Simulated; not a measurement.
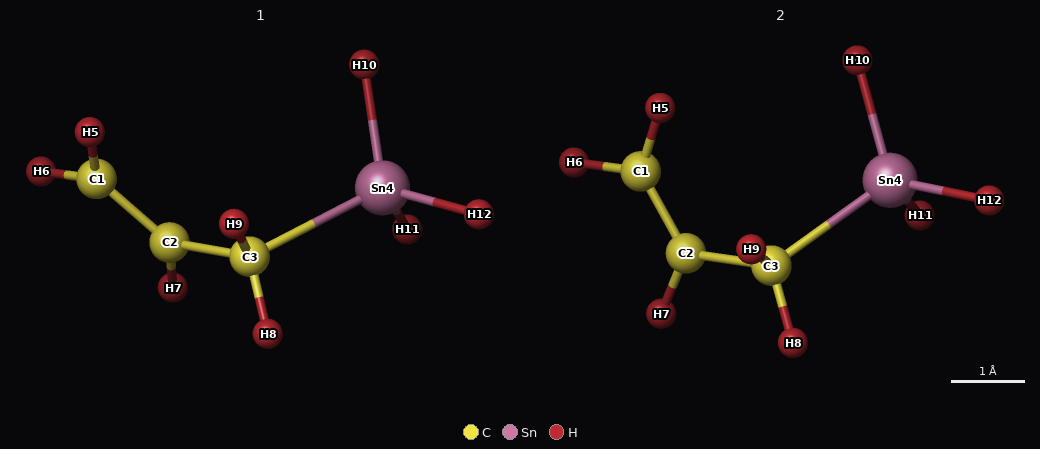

Two geometries of C$_{3}$H$_{8}$Sn (coarse preliminary run), drawn at one scale. One is the start of a relaxation, the other its converged end. The picture is a ball-and-stick view, seen at a tilt.

All numbers below come from RKS PBE-D4/def2-SVP. (force threshold 0.03 eV/Å; at most 200 steps)

### Which geometry has the lower energy?

Structure 1 is the relaxed one. The start comes from a force field. The atom that moves furthest after the best rigid fit is H5 (0.87 Å). By element the largest moves are H 0.87 Å, C 0.36 Å, Sn 0.22 Å. Near-neighbour distances that change, for instance: Sn4–H11 1.837 → 1.731 Å, C3–Sn4 2.108 → 2.202 Å, C1–H6 1.163 → 1.101 Å, C1–C2 1.297 → 1.349 Å. Bond angles that change, for instance: C1–C2–C3 119.1° → 125.8°, H8–C3–H9 102.0° → 108.7°, C2–C1–H5 126.5° → 121.5°. Among other motions, groups turn about C2–C3 by about 35°. Over 10 geometry steps the energy falls by 45.9 kJ/mol. The largest force component goes from 4.1 to 0.025 eV/Å.

Time and hardware: a run of the calculation behind this (12 atoms in its input) took 4.2 min (wall time) on 4 threads (processor not recorded). The program was a development build.
